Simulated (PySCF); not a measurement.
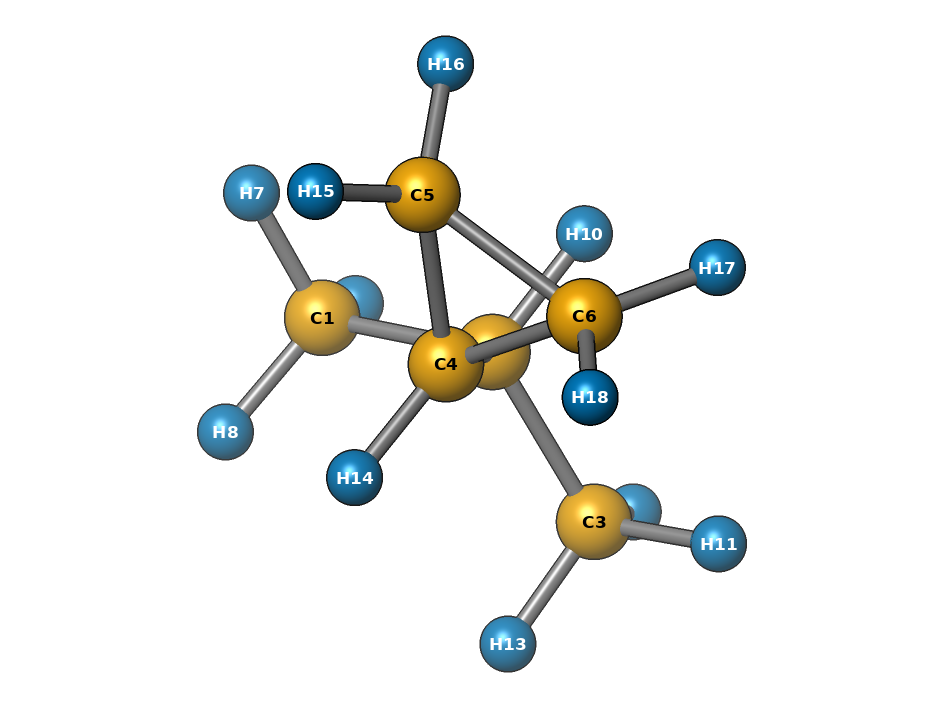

C2 lies behind C4. The molecule seen a little off the C4–C2 bond, C4 in front. Depth is shown by fading: the farther an atom, the more it takes the colour of the background. Computed geometry: PBE0-D3(BJ)/def2-SVP optimisation. No frequency run is at hand to confirm it as a minimum.

> What is the torsion angle C5–C4–C2–C1? The sign is positive where the front bond must turn clockwise to cover the back bond.

−82°, about perpendicular.

Cost: the PBE0-D3(BJ)/def2-SVP geometry optimisation behind this (18 atoms in its input) took 29 s (wall time) on one thread (processor not recorded).
